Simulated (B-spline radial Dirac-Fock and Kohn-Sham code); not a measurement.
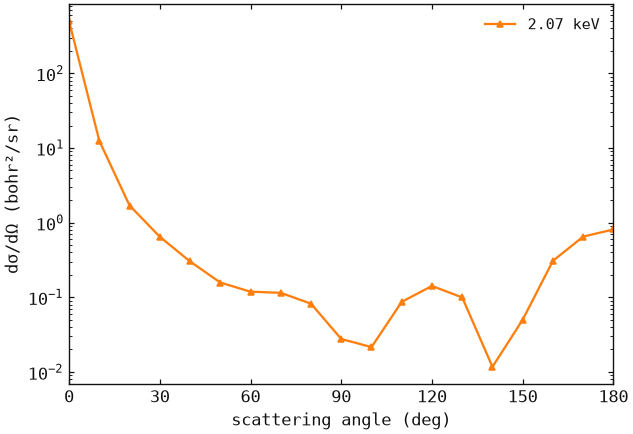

Differential cross section for elastic electron scattering against angle at 2.07 keV, computed at the marked angles. System: neutral Lr. The calculation used Dirac partial waves in the static Dirac–Fock field with Furness–McCarthy exchange, no polarisation or absorption (a B-spline radial code).

> By what factor does the cross section at 2.07 keV drop from 0° to 180°?

From 501 to 0.81 bohr²/sr, a factor of 620.

> What does this calculation give for the integrated and first transport cross sections at 2.07 keV, and for the share scattered backwards?

9.38 and 1.51 bohr²; 6.7 % goes into the backward hemisphere.

> Where are the minima at 2.07 keV?

Near 100° (0.022 bohr²/sr) and 140° (0.012 bohr²/sr), to the spacing of the grid.
